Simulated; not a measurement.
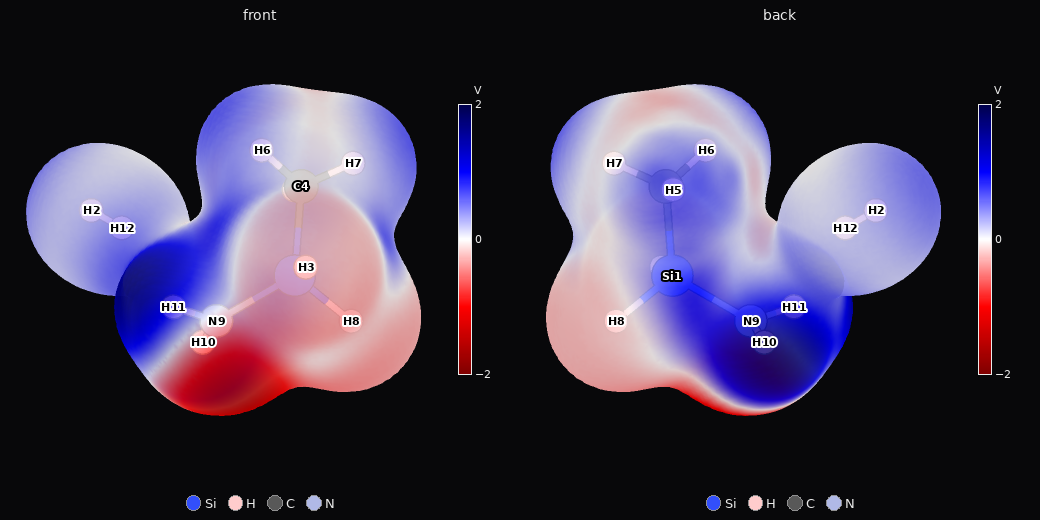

*CH$_{7}$NSi···H$_{2}$. The electrostatic potential painted on the density surface at 0.002 e/bohr³, seen from the front and from behind; red is negative and blue positive.*

All numbers below come from RKS PBE0/6-31G*.

```csv
atom,x (Å),y (Å),z (Å)
Si,0.4288,-0.4159,-0.9473
H,-0.2394,0.0948,3.4772
H,1.6964,0.0397,-1.5891
C,-0.6208,1.0984,-0.5588
H,-1.5727,0.8196,-0.0927
H,-0.1027,1.7834,0.1217
H,-0.8491,1.6507,-1.4788
H,-0.3336,-1.2819,-1.8936
N,0.8929,-1.4216,0.3867
H,0.2180,-2.0117,0.8524
H,1.6221,-1.1295,1.0218
H,-0.0790,-0.1161,2.7808
```

Where is the surface potential most negative and most positive?

The most negative region (about −1.5 V) lies over N9, the most positive (about +1.7 V) over H10 and H11. N9 is a likely acceptor of a hydrogen bond.

Cost: the PBE0/6-31G* relaxation behind this (12 atoms in its input) took 22 s of wall time on one thread of AMD EPYC 9R45 (Zen 5), with a peak memory of 0.16 GiB. The host was shared, so the time is rough. The program was a development build.
